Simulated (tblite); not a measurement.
**Al3O3F3 ((FAlO)3 ring): levels of theory compared**

We compute a comparison of 3 runs (GFN1-xTB, GFN2-xTB, IPEA1-xTB) of Al3O3F3 ((FAlO)3 ring). Input form: a Python script.

Program for the calculation: tblite 0.8.0.

6 further runs of the same task are left out: 6 set aside as unsound or not needed.

## (1) The system as given

Al3O3F3 has 9 atoms, charge 0, and is taken as a singlet. The shape comes from GFN2-xTB, which is rough for such elements, and wasn't checked as a minimum.

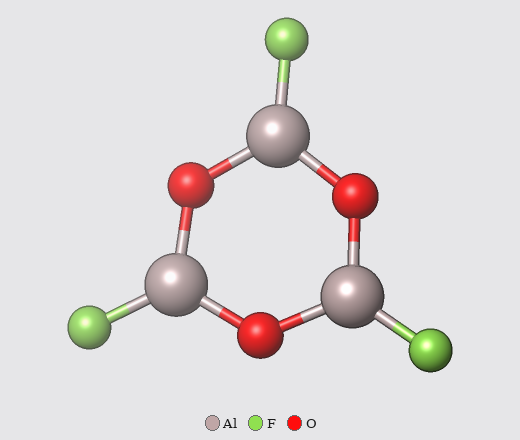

The structure, seen from a chosen angle (aluminium light grey, fluorine green, oxygen red).

## (2) Energy and forces at GFN1-xTB (run 1)

File xtb_job.py:

```python
# GFN1-xTB energy and gradient
import json
import numpy as np
from tblite.interface import Calculator

symbols = ["Al", "F", "O", "Al", "F", "O", "Al", "F", "O"]
numbers = np.array([13, 9, 8, 13, 9, 8, 13, 9, 8])
positions = np.array([  # bohr
    [1.023646, -1.069679, 2.938014],
    [1.978808, -2.066850, 5.693216],
    [-2.048539, -0.777244, 2.148751],
    [-3.220018, 0.235781, -0.635118],
    [-6.233451, 0.429081, -1.239698],
    [-0.954992, 1.014821, -2.737155],
    [2.195881, 0.840815, -2.301006],
    [4.253962, 1.616434, -4.458828],
    [3.004702, -0.223158, 0.591824],
])

calc = Calculator("GFN1-xTB", numbers, positions, charge=0, uhf=0)
calc.set("verbosity", 0)
wfn = calc.singlepoint()

print(f"E(total): {wfn.get('energy') * 2625.4996:.8f} kJ/mol")
eps = np.atleast_2d(wfn.get("orbital-energies")) * 27.211386
occ = np.atleast_2d(wfn.get("orbital-occupations"))
filled = occ.sum(axis=0) if eps.shape[0] == 1 else occ[0]
homo = np.nonzero(filled > 0.5)[0].max()
print("  MO   occupation   energy/eV")
for i in range(max(0, homo - 4), min(eps.shape[1], homo + 5)):
    print(f"{i + 1:4d} {filled[i]:10.4f} {eps[0, i]:12.4f}")
mu = wfn.get("dipole") * 2.541746
print(f"dipole: {np.linalg.norm(mu):.4f} D, components " + " ".join(f"{c:.4f}" for c in mu))
q = wfn.get("charges")
g = wfn.get("gradient")
print("atom     charge      dE/dx        dE/dy        dE/dz   (Eh/bohr)")
for i, s in enumerate(symbols):
    print(f"{s:<2}{i + 1:<3} {q[i]:9.4f} {g[i, 0]:12.7f} {g[i, 1]:12.7f} {g[i, 2]:12.7f}")
print(f"gradient norm {np.linalg.norm(g):.6f} Eh/bohr")
out = {k: np.asarray(wfn.get(k)).tolist() for k in ("energy", "gradient", "charges", "dipole", "orbital-energies", "orbital-occupations")}
out.update(symbols=symbols, positions=(positions * 0.529177210903).tolist())
json.dump(out, open("results.json", "w"))
```

On the command line:

```
$ python xtb_job.py
```

Output:

```text
E(total): -88931.31714913 kJ/mol
  MO   occupation   energy/eV
  20     2.0000     -14.1202
  21     2.0000     -14.0732
  22     2.0000     -14.0728
  23     2.0000     -13.4816
  24     2.0000     -13.4808
  25     0.0000      -9.2199
  26     0.0000      -7.4965
  27     0.0000      -7.4951
  28     0.0000      -3.1370
dipole: 0.0244 D, components -0.0067 0.0229 0.0052
atom     charge      dE/dx        dE/dy        dE/dz   (Eh/bohr)
Al1      0.8316   -0.0005733    0.0006214   -0.0017460
F 2     -0.3026    0.0008803   -0.0009353    0.0026324
O 3     -0.5291    0.0118630    0.0044835   -0.0122908
Al4      0.8316    0.0012222   -0.0000967    0.0004187
F 5     -0.3024   -0.0024014    0.0001054   -0.0005072
O 6     -0.5291    0.0055701   -0.0056797    0.0155577
Al7      0.8316   -0.0012040   -0.0003615    0.0010799
F 8     -0.3025    0.0018660    0.0006796   -0.0019524
O 9     -0.5291   -0.0172229    0.0011831   -0.0031923
gradient norm 0.030919 Eh/bohr
```

Run time: 0.14 s. Hardware: 1 thread of Arm Neoverse V1, shared host.

## (3) Energy and one-electron properties at GFN2-xTB (run 2)

File run.py:

```python
import json
import numpy as np
from tblite.interface import Calculator

symbols = ["Al", "F", "O", "Al", "F", "O", "Al", "F", "O"]
numbers = np.array([13, 9, 8, 13, 9, 8, 13, 9, 8])
positions = np.array([
    [0.541690, -0.566050, 1.554730],
    [1.047140, -1.093730, 3.012720],
    [-1.084040, -0.411300, 1.137070],
    [-1.703960, 0.124770, -0.336090],
    [-3.298600, 0.227060, -0.656020],
    [-0.505360, 0.537020, -1.448440],
    [1.162010, 0.444940, -1.217640],
    [2.251100, 0.855380, -2.359510],
    [1.590020, -0.118090, 0.313180],
]) / 0.52917721

calculator = Calculator("GFN2-xTB", numbers, positions, charge=0, uhf=0)
calculator.set("verbosity", 0)
calculator.add("bond-orders")
calculator.add("molecular-multipoles")
result = calculator.singlepoint()

thr = 0.3
print(f"E(total): {result.get('energy') * 627.5095:.8f} kcal/mol")
eps = np.atleast_2d(result.get("orbital-energies")) * 27.211386
occ = np.atleast_2d(result.get("orbital-occupations"))
filled = occ.sum(axis=0) if eps.shape[0] == 1 else occ[0]
homo = np.nonzero(filled > 0.5)[0].max()
print(f"HOMO {eps[0, homo]:.4f} eV")
if homo + 1 < eps.shape[1]:
    print(f"LUMO {eps[0, homo + 1]:.4f} eV, gap {eps[0, homo + 1] - eps[0, homo]:.4f} eV")
mu = result.get("dipole") * 2.541746
print(f"dipole: {np.linalg.norm(mu):.4f} D, components " + " ".join(f"{c:.4f}" for c in mu))
q = result.get("charges")
print("atom     charge    atomic energy/Eh")
for i, (s, e) in enumerate(zip(symbols, result.get("energies"))):
    print(f"{s:<2}{i + 1:<3} {q[i]:9.4f} {e:14.6f}")
bo = result.get("bond-orders")
bo = bo[..., 0] if bo.ndim == 3 else bo
print("Wiberg-Mayer bond orders above {}:".format(thr))
for i in range(len(symbols)):
    for k in range(i):
        if bo[i, k] > thr:
            print(f"  {symbols[k]}{k + 1}-{symbols[i]}{i + 1}  {bo[i, k]:.3f}")
print("traceless quadrupole (xx xy yy xz yz zz, e bohr^2):", np.round(result.get("quadrupole"), 4))
out = {k: np.asarray(result.get(k)).tolist() for k in ("energy", "gradient", "charges", "dipole", "orbital-energies", "orbital-occupations", "bond-orders", "energies", "quadrupole")}
out.update(symbols=symbols, positions=(positions * 0.529177210903).tolist())
json.dump(out, open("results.json", "w"))
```

On the command line:

```
$ python run.py
```

Output:

```text
E(total): -18952.97772097 kcal/mol
HOMO -13.6173 eV
LUMO -9.7716 eV, gap 3.8457 eV
dipole: 0.0200 D, components -0.0050 0.0190 0.0037
atom     charge    atomic energy/Eh
Al1      0.5985      -1.277000
F 2     -0.2351      -4.740603
O 3     -0.3637      -4.050365
Al4      0.5986      -1.276982
F 5     -0.2348      -4.740382
O 6     -0.3636      -4.050346
Al7      0.5985      -1.276949
F 8     -0.2350      -4.740539
O 9     -0.3635      -4.050325
Wiberg-Mayer bond orders above 0.3:
  Al1-F2  1.235
  Al1-O3  1.188
  O3-Al4  1.188
  Al4-F5  1.236
  Al4-O6  1.188
  O6-Al7  1.189
  Al7-F8  1.235
  Al1-O9  1.189
  Al7-O9  1.188
traceless quadrupole (xx xy yy xz yz zz, e bohr^2): [-9.74540e+00 -7.78000e-02  1.61258e+01 -1.02000e-02  1.50750e+01
 -6.38040e+00]
```

Run time: 0.14 s. Hardware: 1 thread of Arm Neoverse V1, shared host.

Atomic charges (e):

```csv
atom,Mulliken
Al1,+0.599
F2,-0.235
O3,-0.364
Al4,+0.599
F5,-0.235
O6,-0.364
Al7,+0.599
F8,-0.235
O9,-0.364
```

## (4) A single-point energy at IPEA1-xTB (run 3)

File input.xyz:

```xyz
9
(FAlO)3 ring
Al     0.541690    -0.566050     1.554730
F      1.047140    -1.093730     3.012720
O     -1.084040    -0.411300     1.137070
Al    -1.703960     0.124770    -0.336090
F     -3.298600     0.227060    -0.656020
O     -0.505360     0.537020    -1.448440
Al     1.162010     0.444940    -1.217640
F      2.251100     0.855380    -2.359510
O      1.590020    -0.118090     0.313180
```

File xtb_job.py:

```python
import json
import numpy as np
from tblite.interface import Calculator
from tblite.interface import symbols_to_numbers

symbols = list(map(str, np.loadtxt("input.xyz", skiprows=2, usecols=0, dtype=str, ndmin=1)))
numbers = np.array(symbols_to_numbers(symbols))
positions = np.loadtxt("input.xyz", skiprows=2, usecols=(1, 2, 3), ndmin=2) / 0.52917721

xtb = Calculator("IPEA1-xTB", numbers, positions, charge=0, uhf=0)
sp = xtb.singlepoint()

print(f"Total energy: {sp.get('energy'):.8f} Eh")
eps = np.atleast_2d(sp.get("orbital-energies")) * 27.211386
occ = np.atleast_2d(sp.get("orbital-occupations"))
filled = occ.sum(axis=0) if eps.shape[0] == 1 else occ[0]
homo = np.nonzero(filled > 0.5)[0].max()
print("  MO   occupation   energy/eV")
for i in range(max(0, homo - 4), min(eps.shape[1], homo + 5)):
    print(f"{i + 1:4d} {filled[i]:10.4f} {eps[0, i]:12.4f}")
mu = sp.get("dipole") * 2.541746
print(f"Dipole moment: {np.linalg.norm(mu):.4f} D, components " + " ".join(f"{c:.4f}" for c in mu))
q = sp.get("charges")
print("Charges:", " ".join(f"{s}{i + 1}={c:+.4f}" for i, (s, c) in enumerate(zip(symbols, q))))
out = {k: np.asarray(sp.get(k)).tolist() for k in ("energy", "gradient", "charges", "dipole", "orbital-energies", "orbital-occupations")}
out.update(symbols=symbols, positions=(positions * 0.529177210903).tolist())
json.dump(out, open("results.json", "w"))
```

On the command line:

```
$ python xtb_job.py
```

Output:

```text
------------------------------------------------------------
  cycle        total energy    energy error   density error
------------------------------------------------------------
      1     -33.76049140329  -3.3854470E+01   7.4849197E-01
      2     -34.63445583112  -8.7396443E-01   3.2543240E-01
      3     -34.64906702479  -1.4611194E-02   2.5886531E-01
      4     -34.78243786461  -1.3337084E-01   6.5632245E-02
      5     -34.80833973988  -2.5901875E-02   2.7204711E-02
      6     -34.81305503581  -4.7152959E-03   6.4914466E-03
      7     -34.81324535253  -1.9031671E-04   3.5391575E-03
      8     -34.81332388968  -7.8537159E-05   5.0911126E-04
      9     -34.81332554067  -1.6509826E-06   8.0251795E-05
     10     -34.81332557577  -3.5105558E-08   2.8882187E-05
     11     -34.81332558091  -5.1353268E-09   1.0288039E-06
------------------------------------------------------------

 total:                                   0.010 sec
Total energy: -34.81332558 Eh
  MO   occupation   energy/eV
  20     2.0000     -14.2533
  21     2.0000     -14.0129
  22     2.0000     -14.0124
  23     2.0000     -13.2174
  24     2.0000     -13.2161
  25     0.0000      -9.1990
  26     0.0000      -7.4407
  27     0.0000      -7.4403
  28     0.0000      -3.4916
Dipole moment: 0.0263 D, components -0.0067 0.0250 0.0047
Charges: Al1=+0.5733 F2=-0.2455 O3=-0.3279 Al4=+0.5733 F5=-0.2453 O6=-0.3278 Al7=+0.5733 F8=-0.2455 O9=-0.3278
```

It took 0.14 s on 1 thread of Arm Neoverse V1, shared host.

## (5) The series

```csv
run,level,task,energy (Eh),dipole moment (D),HOMO energy (eV),LUMO energy (eV),wall time
1,GFN1-xTB,gradient,-33.872150,0.02,-13.48,-9.22,0.14 s
2,GFN2-xTB,properties,-30.203491,0.02,-13.62,-9.77,0.14 s
3,IPEA1-xTB,energy,-34.813326,0.03,-13.22,-9.20,0.14 s
```

## (6) What came out

| quantity | value |
| --- | --- |
| run 3: total energy | -34.81333 Eh |
| run 3: dipole moment | 0.03 D |
| run 3: HOMO energy | -13.22 eV |
| run 3: LUMO energy | -9.20 eV |
| run 3: HOMO–LUMO gap | 4.02 eV |
| run 3: largest force on an atom | 1.229 eV/Å |

**Reading.** The HOMO–LUMO gap runs from 3.85 eV (GFN2-xTB) to 4.26 eV (GFN1-xTB). Force-field and semi-empirical energies have zeros of their own, so their totals don't compare. All runs together took 0.42 s, the longest 0.14 s.
